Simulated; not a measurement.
# Counting the atoms in a cell of Li₃As

Li₃As, cubic, space group Pm3̄m (No. 221); a = 4.876 Å. Cell and atoms were relaxed with PBEsol.

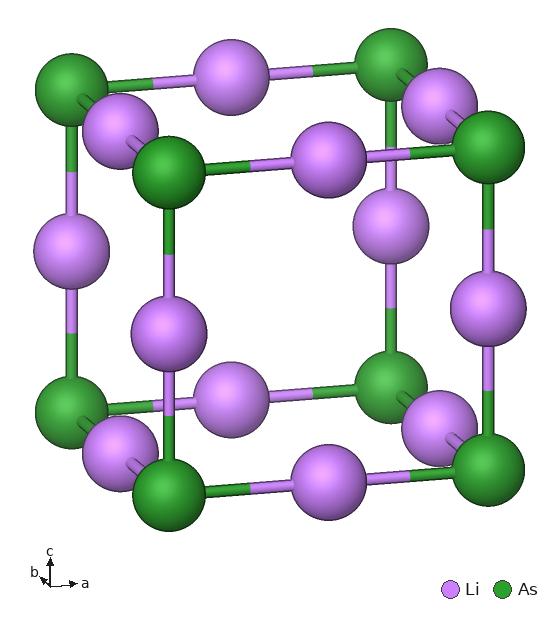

An atom on a face belongs half to this cell, one on an edge a quarter and one at a corner an eighth, since the neighbouring cells share it. That gives:

```
element        place  drawn  share of each  atoms
     Li   on an edge     12            1/4      3
     As  at a corner      8            1/8      1
```

So the cell holds 3 Li and 1 As, which is one formula unit of Li₃As.

Its volume is 115.94 Å³ and the atoms in it weigh 95.74 u, so the density is 95.74 × 1.6605 / 115.94 = 1.37 g/cm³.

This arrangement was built for the calculation; it isn't taken from a measured crystal.

Run time: 1.7 s on 4 threads of Intel Xeon Platinum 8488C (Sapphire Rapids), shared host (cell relaxation, PBEsol, Li3As, 4 atoms, k-mesh 6×6×6, cutoff 420 eV).
